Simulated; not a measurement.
# Zn2SiN: what a guessed cell relaxes into, part 3 of 3

Aim: relax a trial structure of Zn2SiN and see where it ends.

DFT PBE, scalar-relativistic, plane waves, PAW. Earlier steps stand in the parts before.

### 6 Relaxation on the finer mesh

The end of the coarse run is made exact in the group found at a tolerance of 0.06 Å and reduced to its primitive cell.

Input file input.yaml:

```yaml
crystal:
  lattice:
    - [3.9243719874, 0.0, 0.0]
    - [-1.9621859937, 3.398605835, 0.0]
    - [0.0, 0.0, 4.9054400725]
  atoms:
    - { symbol: Zn, position: [0.6666666667, 0.3333333333, 0.5] }
    - { symbol: Zn, position: [0.3333333333, 0.6666666667, 0.0] }
    - { symbol: Si, position: [0.6666666667, 0.3333333333, 0.0] }
    - { symbol: "N", position: [0.3333333333, 0.6666666667, 0.5] }
basis:
  ecutwfc: 420
kpoints:
  mp_grid: { grid: [12, 12, 10] }
hamiltonian:
  xc: pbe
scf:
  occupations: { method: gaussian, width: 0.1 }
output:
  forces: true
  stress: true
  eigenvalues: true
  write_density: true
  write_potential: true
  elf: true
  volumetric_format: npy
relax:
  adjacent_minimum: "off"
  f_tol: 0.01
  max_steps: 80
  cell: { stress_tol: 0.05 }
```

Command:

```console
$ dft run input.yaml --threads 1 --pin off --max-ram 2560MiB --backend cpu --events-out ev --progress --plain --runs-dir out
```

What it wrote:

```text
Warning: RAYON_NUM_THREADS=1 ignored (pool sized by the plan → 1); use --threads N
Engine: dft, x86_64-unknown-linux-gnu
Pseudopotentials: kind: paw
Pseudopotential: Zn, paw, valence charge 12, recommended cutoff 420 eV (normal), Zn.paw
Pseudopotential: Si, paw, valence charge 4, recommended cutoff 420 eV (normal), Si.paw
Pseudopotential: N, paw, valence charge 5, recommended cutoff 420 eV (normal), N.paw
Functional definition: PBE
  parameter kappa = 0.804
  parameter beta = 0.06672455060314922
  exchange = pbe_x(kappa = kappa, mu = beta*pi^2/3)
  correlation = pbe_c(beta = beta)
Crystal: 4 atoms, lattice volume = 65.426 Å³
Basis set: ecut = 420 eV, 1277 PW (Γ), exchange–correlation on 54×54×72 points (8 copies of the dense FFT grid, shifted against one another)
Bands: 21, of which v1, the nominal top of the filled ones, is band 17 counted from 1 (16 counted from 0)
Symmetry: 12 space group operations
Space group: P-6m2 (ITA 187), of the structure as read, at distance tolerance 4.0e-5 Å
k-points: 114 of 1440 (time reversal used)
Non-local potential: Zn, projectors of the file, l = 0: 2, l = 1: 2, l = 2: 3, l = 3: 1
Non-local potential: Si, projectors of the file, l = 0: 2, l = 1: 2, l = 2: 2
Non-local potential: N, projectors of the file, l = 0: 2, l = 1: 2, l = 2: 1
PAW form: soft (Blöchl's): semilocal exchange-correlation on the pseudo side does not see the compensation charge
PAW one-centre angular grid: Zn, 590 points (default); XC on 64 Gauss nodes
PAW one-centre angular grid: Si, 110 points (default); XC on 64 Gauss nodes
PAW one-centre angular grid: N, 110 points (default); XC on 64 Gauss nodes
Initial density: superposition of atomic densities (neutral atoms: chi_scale 0, normalization atom), corrected by the library's trained network
Initial wavefunctions: pseudopotential atomic-orbital guess
Functional: x = pbe(κ = 0.804, μ = 0.2195149727645171), c = pbe(β = 0.06672455060314922)
SCF iter   1: F=—  HF=-7654.110783 eV  |F-HF|=—  |Δ(HF+E_count)|=         —  Δρ=3.72e-3  dr2=4.06e-3  ethr=1.77e-3  ⟨swp⟩=5.6  Hψ=11518  notcnv=0
preconditioner: auto → LDOS  [metal: Δε(μ)=0.018 eV  Ē_g=9.636 eV  σ=0.100 eV  W_gap=0.10  n_scr=20 (ndim 8)  ℏωp=26.4 eV  f_vac=0.038  D(μ)=2.06/eV (n_scr^D=20)  β→1.0]
SCF iter   2: F=—  HF=-7654.112329 eV  |F-HF|=—  |Δ(HF+E_count)|=   1.55e-3  Δρ=1.89e-3  dr2=1.20e-3  ethr=1.23e-5  ⟨swp⟩=2.0  Hψ=5212  notcnv=0
SCF iter   3: F=—  HF=-7654.112133 eV  |F-HF|=—  |Δ(HF+E_count)|=   1.96e-4  Δρ=1.19e-3  dr2=5.19e-4  ethr=3.63e-6  ⟨swp⟩=2.0  Hψ=4110  notcnv=0
SCF iter   4: F=—  HF=-7654.111905 eV  |F-HF|=—  |Δ(HF+E_count)|=   2.28e-4  Δρ=3.47e-4  dr2=4.47e-5  ethr=1.57e-6  ⟨swp⟩=2.0  Hψ=3498  notcnv=0
SCF iter   5: F=—  HF=-7654.111911 eV  |F-HF|=—  |Δ(HF+E_count)|=   6.30e-6  Δρ=7.23e-5  dr2=1.85e-6  ethr=1.35e-7  ⟨swp⟩=2.0  Hψ=3524  notcnv=0
SCF iter   6: F=—  HF=-7654.111911 eV  |F-HF|=—  |Δ(HF+E_count)|=   3.52e-7  Δρ=3.05e-5  dr2=3.82e-7  ethr=5.61e-9  ⟨swp⟩=2.1  Hψ=3985  notcnv=0
SCF iter   7: F=-7654.111911 eV  HF=-7654.111911 eV  |F-HF|=6.25e-10  |Δ(HF+E_count)|=   1.67e-7  Δρ=3.46e-6  dr2=9.29e-9  ethr=3.03e-10  ⟨swp⟩=9.8  Hψ=18539  notcnv=0
SCF 1 converged in 7 iterations: F = -7654.111911 eV  dr2 = 9.29e-9
  Residual-converged pass: ⟨swp⟩=1.0  Hψ=2850  notcnv=0  max |occ|·‖R‖ = 7.0e-9 eV (tolerance 1.0e-8 eV)  dr2=9.29e-9  dr2_onsite=2.90e-9  max |Δocc| = 6.0e-11
relax step   1: F+E_penalty+E_count = -7654.11191075 eV  Δ(F+E_penalty+E_count) = +0.000e0 eV  max|allowed force component| = 1.874e-16 eV/Å  Δτ_max = 0.0000 Å  P = +0.488 GPa  Ω = 65.426 Å³  (7 SCF iters, dr2 threshold 1.00e-7 eV, accepted)
Crystal: 4 atoms, lattice volume = 65.703 Å³
Initial density: handed on by an earlier stage of this run
Initial wavefunctions: those handed on with the density
iter 1 solved again at ethr=5.80e-7 eV; its pass at ethr=3.10e-3 eV (dr2=1.91e-4 eV) is discarded
SCF iter   1: F=—  HF=-7654.113213 eV  |F-HF|=—  |Δ(HF+E_count)|=         —  Δρ=5.19e-4  dr2=2.38e-4  ethr=5.80e-7  ⟨swp⟩=2.3  Hψ=12858  notcnv=0
preconditioner: auto → LDOS  [metal: Δε(μ)=0.016 eV  Ē_g=9.626 eV  σ=0.100 eV  W_gap=0.09  n_scr=20 (ndim 8)  ℏωp=26.3 eV  f_vac=0.036  D(μ)=2.08/eV (n_scr^D=20)  β→1.0]
SCF iter   2: F=—  HF=-7654.113190 eV  |F-HF|=—  |Δ(HF+E_count)|=   2.29e-5  Δρ=4.14e-4  dr2=6.12e-5  ethr=5.80e-7  ⟨swp⟩=2.0  Hψ=4145  notcnv=0
SCF iter   3: F=—  HF=-7654.113182 eV  |F-HF|=—  |Δ(HF+E_count)|=   8.80e-6  Δρ=2.86e-4  dr2=3.32e-5  ethr=1.85e-7  ⟨swp⟩=2.0  Hψ=4093  notcnv=0
SCF iter   4: F=—  HF=-7654.113168 eV  |F-HF|=—  |Δ(HF+E_count)|=   1.33e-5  Δρ=1.15e-4  dr2=6.18e-6  ethr=1.01e-7  ⟨swp⟩=2.1  Hψ=3140  notcnv=0
SCF iter   5: F=-7654.113165 eV  HF=-7654.113166 eV  |F-HF|=5.54e-7  |Δ(HF+E_count)|=   2.37e-6  Δρ=2.86e-5  dr2=3.72e-7  ethr=1.21e-9  ⟨swp⟩=7.5  Hψ=18156  notcnv=0
SCF 2 converged in 5 iterations: F = -7654.113165 eV  dr2 = 3.72e-7
relax step   2: F+E_penalty+E_count = -7654.11316525 eV  Δ(F+E_penalty+E_count) = -1.255e-3 eV  max|allowed force component| = 8.188e-16 eV/Å  Δτ_max = 0.0000 Å  P = +0.155 GPa  Ω = 65.703 Å³  energy of the carried Pulay correction = -3.336e-4 eV  (5 SCF iters, dr2 threshold 4.00e-7 eV, accepted)
Crystal: 4 atoms, lattice volume = 65.904 Å³
Basis set: ecut = 420 eV, 1289 PW (Γ), exchange–correlation on 54×54×72 points (8 copies of the dense FFT grid, shifted against one another)
iter 1 solved again at ethr=1.39e-6 eV; its pass at ethr=3.10e-3 eV (dr2=4.59e-4 eV) is discarded
SCF iter   1: F=—  HF=-7654.114176 eV  |F-HF|=—  |Δ(HF+E_count)|=         —  Δρ=8.89e-4  dr2=5.99e-4  ethr=1.39e-6  ⟨swp⟩=2.0  Hψ=13197  notcnv=0
preconditioner: auto → LDOS  [metal: Δε(μ)=0.009 eV  Ē_g=9.606 eV  σ=0.100 eV  W_gap=0.05  n_scr=20 (ndim 8)  ℏωp=26.3 eV  f_vac=0.035  D(μ)=2.17/eV (n_scr^D=20)  β→1.0]
SCF iter   2: F=—  HF=-7654.114047 eV  |F-HF|=—  |Δ(HF+E_count)|=   1.29e-4  Δρ=6.59e-4  dr2=1.56e-4  ethr=1.39e-6  ⟨swp⟩=2.0  Hψ=4145  notcnv=0
SCF iter   3: F=—  HF=-7654.114044 eV  |F-HF|=—  |Δ(HF+E_count)|=   3.03e-6  Δρ=4.29e-4  dr2=6.87e-5  ethr=4.74e-7  ⟨swp⟩=2.0  Hψ=4067  notcnv=0
SCF iter   4: F=—  HF=-7654.114013 eV  |F-HF|=—  |Δ(HF+E_count)|=   3.11e-5  Δρ=1.29e-4  dr2=7.34e-6  ethr=2.08e-7  ⟨swp⟩=2.0  Hψ=3152  notcnv=0
SCF iter   5: F=—  HF=-7654.114010 eV  |F-HF|=—  |Δ(HF+E_count)|=   2.55e-6  Δρ=3.21e-5  dr2=4.18e-7  ethr=2.22e-8  ⟨swp⟩=2.3  Hψ=3756  notcnv=0
SCF iter   6: F=-7654.114010 eV  HF=-7654.114010 eV  |F-HF|=8.79e-8  |Δ(HF+E_count)|=   1.36e-7  Δρ=1.21e-5  dr2=5.81e-8  ethr=1.21e-9  ⟨swp⟩=9.6  Hψ=18541  notcnv=0
SCF 3 converged in 6 iterations: F = -7654.114010 eV  dr2 = 5.81e-8
  Residual-converged pass: ⟨swp⟩=1.0  Hψ=2851  notcnv=0  max |occ|·‖R‖ = 7.1e-9 eV (tolerance 1.0e-8 eV)  dr2=5.81e-8  dr2_onsite=4.54e-8  max |Δocc| = 7.9e-11
relax step   3: F+E_penalty+E_count = -7654.11401012 eV  Δ(F+E_penalty+E_count) = -8.449e-4 eV  max|allowed force component| = 4.302e-16 eV/Å  Δτ_max = 0.0000 Å  P = -0.063 GPa  Ω = 65.904 Å³  energy of the carried Pulay correction = -5.772e-4 eV  (6 SCF iters, dr2 threshold 4.00e-7 eV, accepted)
Crystal: 4 atoms, lattice volume = 65.856 Å³
iter 1 solved again at ethr=7.61e-8 eV; its pass at ethr=3.10e-3 eV (dr2=2.51e-5 eV) is discarded
SCF iter   1: F=—  HF=-7654.114104 eV  |F-HF|=—  |Δ(HF+E_count)|=         —  Δρ=2.28e-4  dr2=3.27e-5  ethr=7.61e-8  ⟨swp⟩=2.1  Hψ=12929  notcnv=0
preconditioner: auto → LDOS  [metal: Δε(μ)=0.007 eV  Ē_g=9.604 eV  σ=0.100 eV  W_gap=0.04  n_scr=20 (ndim 8)  ℏωp=26.3 eV  f_vac=0.035  D(μ)=2.17/eV (n_scr^D=20)  β→1.0]
SCF iter   2: F=—  HF=-7654.114120 eV  |F-HF|=—  |Δ(HF+E_count)|=   1.59e-5  Δρ=1.77e-4  dr2=1.20e-5  ethr=7.61e-8  ⟨swp⟩=2.0  Hψ=4153  notcnv=0
SCF iter   3: F=—  HF=-7654.114117 eV  |F-HF|=—  |Δ(HF+E_count)|=   2.29e-6  Δρ=1.02e-4  dr2=3.53e-6  ethr=3.64e-8  ⟨swp⟩=2.0  Hψ=4064  notcnv=0
SCF iter   4: F=—  HF=-7654.114116 eV  |F-HF|=—  |Δ(HF+E_count)|=   1.67e-6  Δρ=1.98e-5  dr2=1.36e-7  ethr=1.07e-8  ⟨swp⟩=2.0  Hψ=3596  notcnv=0
SCF iter   5: F=-7654.114116 eV  HF=-7654.114116 eV  |F-HF|=1.89e-8  |Δ(HF+E_count)|=   2.93e-8  Δρ=6.37e-6  dr2=1.50e-8  ethr=1.08e-10  ⟨swp⟩=8.1  Hψ=15532  notcnv=0
SCF 4 converged in 5 iterations: F = -7654.114116 eV  dr2 = 1.50e-8
relax step   4: F+E_penalty+E_count = -7654.11411577 eV  Δ(F+E_penalty+E_count) = -1.056e-4 eV  max|allowed force component| = 3.076e-16 eV/Å  Δτ_max = 0.0000 Å  P = +0.003 GPa  Ω = 65.856 Å³  energy of the carried Pulay correction = -5.210e-4 eV  (5 SCF iters, dr2 threshold 3.57e-8 eV, accepted)
Initial wavefunctions: pseudopotential atomic-orbital guess (no wavefunctions were taken with the density)
iter 1 solved again at ethr=7.24e-7 eV; its pass at ethr=3.10e-3 eV (dr2=2.39e-4 eV) is discarded
SCF iter   1: F=—  HF=-7654.114149 eV  |F-HF|=—  |Δ(HF+E_count)|=         —  Δρ=2.09e-4  dr2=7.51e-7  ethr=7.24e-7  ⟨swp⟩=3.1  Hψ=17712  notcnv=0
preconditioner: auto → LDOS  [metal: Δε(μ)=0.008 eV  Ē_g=9.605 eV  σ=0.100 eV  W_gap=0.05  n_scr=20 (ndim 8)  ℏωp=26.3 eV  f_vac=0.035  D(μ)=2.16/eV (n_scr^D=20)  β→1.0]
SCF iter   2: F=—  HF=-7654.114701 eV  |F-HF|=—  |Δ(HF+E_count)|=   5.53e-4  Δρ=2.87e-5  dr2=3.80e-7  ethr=2.28e-9  ⟨swp⟩=2.0  Hψ=4273  notcnv=0
SCF iter   3: F=—  HF=-7654.114701 eV  |F-HF|=—  |Δ(HF+E_count)|=   5.66e-7  Δρ=2.33e-5  dr2=1.76e-7  ethr=1.15e-9  ⟨swp⟩=2.0  Hψ=4156  notcnv=0
SCF iter   4: F=—  HF=-7654.114701 eV  |F-HF|=—  |Δ(HF+E_count)|=   3.93e-7  Δρ=5.68e-6  dr2=1.10e-8  ethr=5.34e-10  ⟨swp⟩=2.0  Hψ=3541  notcnv=0
SCF iter   5: F=—  HF=-7654.114701 eV  |F-HF|=—  |Δ(HF+E_count)|=   2.66e-8  Δρ=1.82e-6  dr2=1.15e-9  ethr=3.33e-11  ⟨swp⟩=2.4  Hψ=4079  notcnv=0
SCF iter   6: F=—  HF=-7654.114701 eV  |F-HF|=—  |Δ(HF+E_count)|=   2.44e-9  Δρ=6.28e-7  dr2=1.86e-10  ethr=3.48e-12  ⟨swp⟩=2.0  Hψ=4028  notcnv=0
SCF iter   7: F=-7654.114701 eV  HF=-7654.114701 eV  |F-HF|=5.46e-12  |Δ(HF+E_count)|=  6.46e-11  Δρ=1.28e-7  dr2=1.21e-11  ethr=1.00e-12  ⟨swp⟩=6.0  Hψ=12028  notcnv=0
SCF 5 converged in 7 iterations: F = -7654.114701 eV  dr2 = 1.21e-11
relax step   5: F+E_penalty+E_count = -7654.11470112 eV  Δ(F+E_penalty+E_count) = -5.854e-4 eV  max|allowed force component| = 3.076e-16 eV/Å  Δτ_max = 0.0000 Å  P = +0.016 GPa  Ω = 65.856 Å³  stress off target by 3.68e-2 GPa  SCF on the basis re-selected at this cell (its energy is not comparable with the rows above)  (7 SCF iters)
basis re-selected at this cell: Δ(F+E_penalty+E_count) = -5.854e-4 eV, ΔP = +0.013 GPa vs the last step (what re-selecting the basis moved, of the pressure what is left beyond the Pulay correction that the steps carried, after the strain that the cell walked since its last selection, with what the two solves' SCF thresholds leave and, on support functions, any second-order correction that the steps lacked; it is no measure of the basis error at this ecutwfc). This SCF's stress stands 3.68e-2 GPa from its target on what of the cell is left free (relax.cell.stress_tol is 5.00e-2 GPa) and its largest allowed force component is 3.08e-16 eV/Å (relax.f_tol is 1.00e-2 eV/Å): within both
SCF converged after 7 iterations
Free energy (F): -7654.114701 eV
Harris-Foulkes:  -7654.114701 eV  (|F-HF|=5.46e-12)
Internal energy: -7654.103889 eV  (E = F + TS)
E sigma→0 (E₀):  -7654.109295 eV
Entropy (-TS):   -0.010812 eV (-2.703 meV/atom)
Fermi energy:    6.674811 eV
--- Per-component energies (eV) ---
  E_band       = 18.690172
  E_kinetic    = 422.605819
  E_local      = -3964.353658  (includes V_loc(G=0)·N_el)
  E_nonlocal   = 1294.762025
  E_hartree    = 1646.065417
  E_xc         = -387.714980
  E_vxc        = -224.191556  (∫ρ·V_xc dr)
  E_paw        = -4287.544628  (= ΣΔE_a)
  E_vpaw       = -802.262633  (= ΣTr[D̂ρ^β])
  E_aug_tail   = -0.000593  (compensation charges beyond the density's cutoff)
  E_ewald      = -2377.923292
  E_smearing   = -0.010812  (= −TS)
  E_closure    = 0.000000  (closes the sum)
  Σ components = -7654.114701   (vs F -7654.114701, Δ=0.00e0)
--- Forces (eV/Å), atoms counted from 1 ---
  atom   1  Zn     0.00000000     0.00000000     0.00000000
  atom   2  Zn     0.00000000    -0.00000000    -0.00000000
  atom   3  Si     0.00000000     0.00000000     0.00000000
  atom   4  N     -0.00000000    -0.00000000    -0.00000000
  max |Σ_I F_I| component: 1.94e-16 eV/Å
--- Stress (GPa, compression-positive) ---
        0.005474      -0.000000      -0.000000
       -0.000000       0.005474      -0.000000
       -0.000000      -0.000000       0.036792
  P = ⅓ Tr σ = 0.0159 GPa (0.159 kbar)
--- Band table (eV; the first three rows and the last of 114) ---
  k-point 0: bands = ["-6.7699", "-2.9672", "-0.8749", "-0.8749", "-0.3585", "-0.3585", "-0.2190", "0.0593", "0.0593", "0.1779", "0.1779", "0.9004", "2.4320", "5.5517", "5.5517", "7.1919", "7.6348", "8.3926", "8.3926", "11.9660", "12.0935"]
  k-point 1: bands = ["-6.7511", "-2.9800", "-0.8770", "-0.8770", "-0.3625", "-0.3625", "-0.2321", "0.0640", "0.0640", "0.1779", "0.1779", "0.6761", "2.7028", "5.5756", "5.5756", "6.9800", "7.8893", "8.3758", "8.3758", "12.0866", "12.0866"]
  k-point 2: bands = ["-6.7004", "-3.0188", "-0.8825", "-0.8825", "-0.3729", "-0.3729", "-0.2676", "0.0770", "0.0770", "0.1773", "0.1773", "0.2807", "3.2240", "5.6409", "5.6409", "6.6514", "8.3270", "8.3270", "8.3840", "12.0862", "12.0862"]
  k-point 113: bands = ["-6.1290", "-1.7786", "-0.6874", "-0.6857", "-0.5148", "-0.4299", "-0.1990", "-0.1372", "0.0483", "0.3106", "0.5760", "0.6841", "1.8283", "2.0650", "3.9537", "4.1288", "7.3345", "8.2656", "10.9980", "12.5449", "13.0730"]
--- Relaxed structure (4 steps of the walk, 4 accepted, 1 SCFs on fresh bases) ---
  F+E_penalty+E_count = -7654.11470112 eV   max|allowed force component| = 3.076e-16 eV/Å   (the final SCF, on the basis selected at the relaxed cell)
  cell:  # Å, volume = 65.8563 Å³
    - [3.916306231533536, -8.954787881373377e-19, 1.500551802608932e-33]
    - [-1.958153115766768, 3.3916206855073443, 5.4924007944940184e-34]
    - [1.8756802278175977e-33, 1.8756802278175977e-33, 4.958079171175232]
  atoms:
    - { symbol: Zn, position: [0.6666666666666666, 0.3333333333333333, 0.5000000000000001] }
    - { symbol: Zn, position: [0.33333333333333326, 0.6666666666666666, 4.276423536147513e-50] }
    - { symbol: Si, position: [0.6666666666666666, 0.3333333333333333, 0.0] }
    - { symbol: N, position: [0.33333333333333326, 0.6666666666666666, 0.5000000000000001] }
```

Wall time 4.3 min (1 thread of Intel Xeon at 2.50GHz (Skylake/Cascade Lake), shared host); peak memory 0.5 GiB.

The steps of the relaxation:

```
step  energy from step 1 (eV/cell)  largest force component (eV/Å)  pressure (GPa)  volume (Å³)
   1                        0.0000                          0.0000            0.49        65.43
   2                       -0.0013                          0.0000            0.15        65.70
   3                       -0.0021                          0.0000           -0.06        65.90
   4                       -0.0022                          0.0000            0.00        65.86
   5                       -0.0028                          0.0000            0.02        65.86
```

Step 1 is the start. Step 5 repeats the geometry before it on a plane-wave basis chosen anew for that cell, so its energy need not be comparable with the rows above.

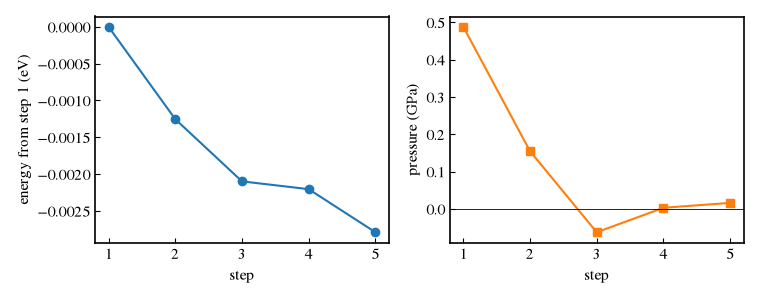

Energy and pressure along the relaxation.

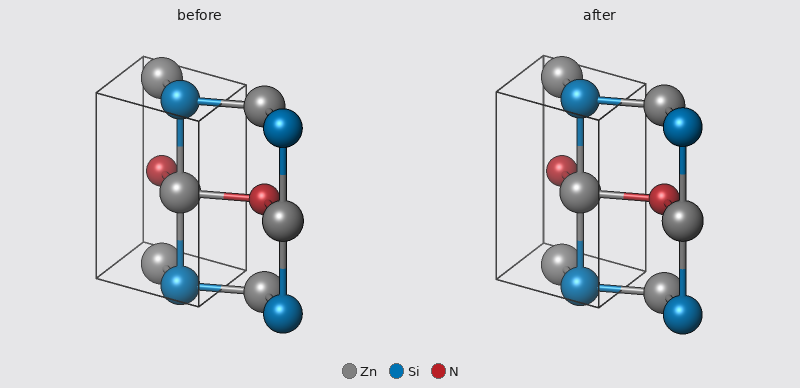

The structure before (left) and after (right) the relaxation, drawn at the same scale. The change is too small to see at this scale.

|  | before | after | change |
| --- | --- | --- | --- |
| a (Å) | 3.924 | 3.916 | -0.2 % |
| b (Å) | 3.924 | 3.916 | -0.2 % |
| c (Å) | 4.905 | 4.958 | +1.1 % |
| volume (Å³/atom) | 16.36 | 16.46 | +0.7 % |
| shortest distance (Å) | 2.266 | 2.261 | -0.2 % |
| space group (0.01 Å) | P-6m2 | P-6m2 | same |

The run keeps the 12 symmetry operations of the start, so it could not have lowered the symmetry.

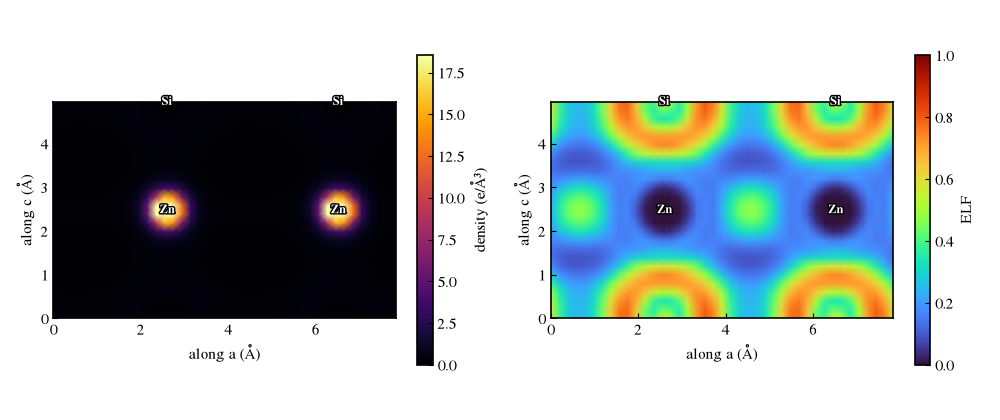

Density (left) and ELF (right) in a lattice plane of the grid's cell (edges 3.92 and 4.96 Å, at 0.333 of the third edge), which holds Zn and Si. Only atoms in the plane are labelled; the density scale stops at 18.54 e/Å³. Both are smooth fields of the valence electrons: close to the nuclei they are not physical.

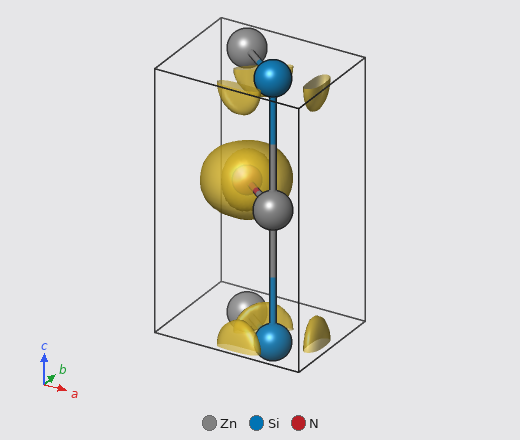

Surface of ELF = 0.78, drawn in one cell.

Maxima of ELF outside the ion cores: 0.86 in the shell around N, 0.6 Å from N; 0.84 on the Si–Zn line, 0.8 Å from Si; 0.74 in the shell around Si, 1.0 Å from Si.

### 7 Outcome

This closing draws on all 3 parts. Changes of volume or cell count from the first structure of part 1.

```
                                                              quantity                                                                       value
                                symmetry at the end (tolerance 0.05 Å)                                                 space group P-6m2 (No. 187)
                                                     conventional cell  a = 3.916 Å, b = 3.916 Å, c = 4.958 Å, α = 90.00°, β = 90.00°, γ = 120.00°
                                                                volume                                                               16.46 Å³/atom
energy over the elements (uncorrected; H, N, O, F and Cl as molecules)                                                               +0.94 eV/atom
                                                       gap on the mesh                                                                none (metal)
```

In words: The space group P-6m2 (No. 187) is kept, and the volume per atom grows by 1.6 % from the first guess. The formation energy is positive, so the separate elements lie lower. No finished test with a distortion of lower symmetry is shown, so the end may be a saddle point. A spin-polarised run here lost its starting moments, which speaks against magnetism, though one start doesn't rule it out. Other magnetic orders were not searched.
